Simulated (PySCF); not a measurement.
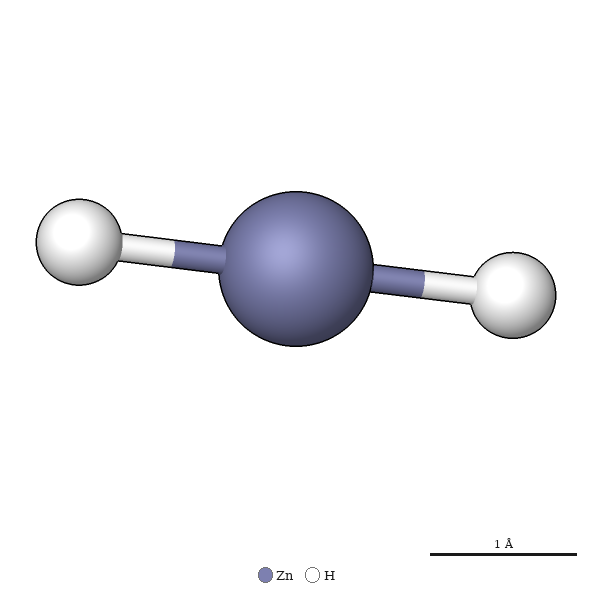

Figure made from data computed with PySCF.

Rendered structure (ball-and-stick style). Every bond is drawn as one stick, whatever its order.

Description:

Formula ZnH₂. Its SMILES string is `[ZnH2]`. This geometry has D∞h symmetry. All atoms lie on one line. Coordination: 1 Zn linear.

Time and hardware: the PBE0-D3(BJ)/def2-SVP geometry optimisation behind this (3 atoms in its input) took 1.8 s of wall time on one thread of Arm Neoverse V2, with a peak memory of 0.25 GiB. The host was shared, so the time is rough.
